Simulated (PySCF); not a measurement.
## Electronic structure of B₆H₁₂Si in real space

The calculation's input:

```
{"job": {"kind": "nmr", "xc": "PBE0", "basis": "pcSseg-1", "pop": false}, "charge": 0, "multiplicity": 1}
B     -0.148787    -1.015243     1.210121
B     -1.441678     0.339093     1.135573
B      1.635186     0.423345    -0.375781
B     -0.483770     2.010106     0.197588
B      0.365149     0.736521     0.849551
B      0.720662    -0.844374    -0.143432
H      0.179276    -1.502144     2.231971
H     -1.861313     0.631363     2.196681
H      2.216173    -0.644589     0.015828
H     -0.725717     2.979195     0.818620
H      1.015495     0.876867     1.837015
Si     0.264906    -1.494015    -1.939430
H      0.964563    -0.961899    -3.125013
H     -1.167315    -1.302466    -2.220058
H      0.506840    -2.952898    -2.029149
H     -1.396741    -1.062095     1.081421
H     -2.201906     0.542047     0.249633
H     -0.706219     2.096582    -0.954010
H      2.265197     1.144605    -1.037130
```

Run with:

```sh
OMP_NUM_THREADS=1 python ens_run.py task.json out
```

Geometry: GFN2-xTB.

All numbers below come from PBE0/pcSseg-1, SCF density, gas phase, non-relativistic in PySCF.

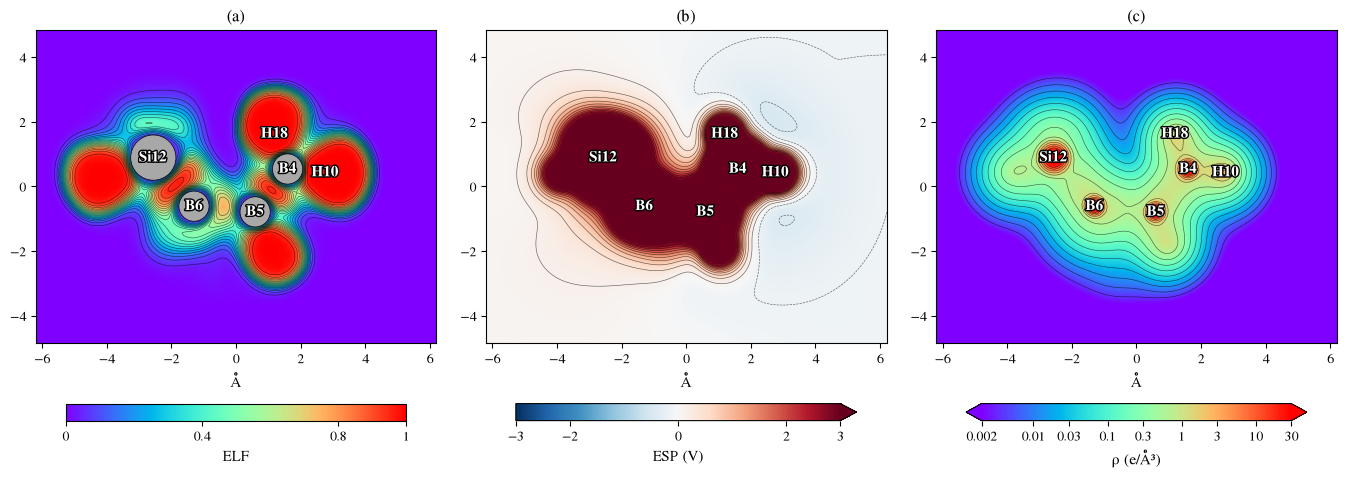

Figure 1. (a) ELF; (b) electrostatic potential; (c) total electron density on the plane of atoms B5, B4 and H10. Grey discs cover the atomic cores in the ELF map.

> Read the bonding off the picture.

The plane passes through B, H and Si nuclei. Si–B (1.96 Å): the density is about 0.73 e/Å³ at the midpoint; the ELF peaks at about 0.95 between the atoms (a shared electron pair). B–H (1.18 Å): ρ at the midpoint is about 1.3 e/Å³; the ELF climbs to about 1 towards the hydrogen, as it does in any bond to H; a covalent bond by its length. B–B (1.66 Å): ρ at the midpoint is about 0.99 e/Å³; the ELF peaks at about 0.95 between the atoms; localised, covalent bonding. In this plane, outside the dense part of the molecule, the potential is most negative (−0.5 V) near H10.

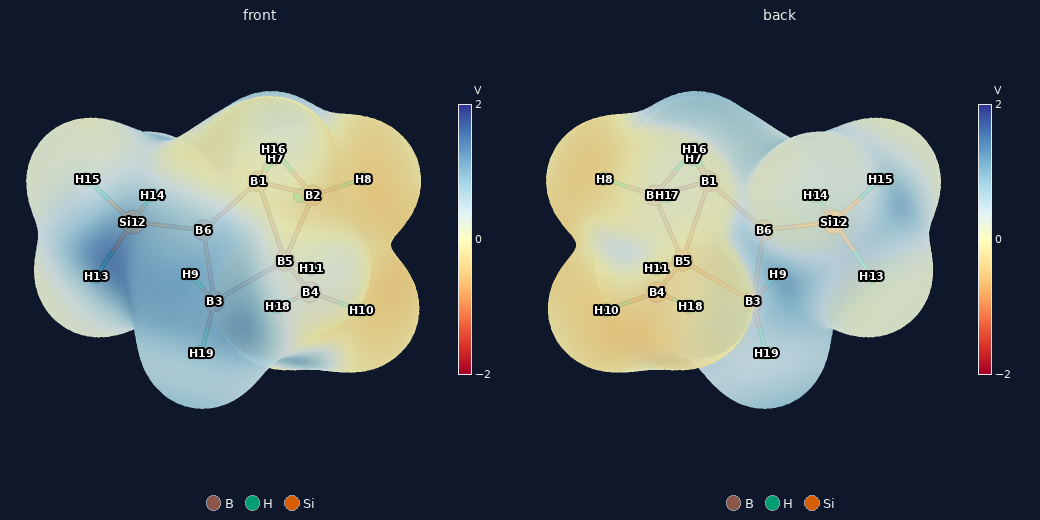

Figure 2. The molecular electrostatic potential painted on the density surface at 0.002 e/bohr³, seen from the front and from behind; red is negative and blue positive.

> Where is the surface potential most negative and most positive?

The most negative region (about −0.5 V) lies over H8 and H10, the most positive (about +1.5 V) over Si12.

Timing: the PBE0/pcSseg-1 NMR shielding run behind this (19 atoms in its input) needed 34 s of wall time on one thread of Arm Neoverse V1, with a peak memory of 0.88 GiB. The host was shared with other jobs, which can slow a run.
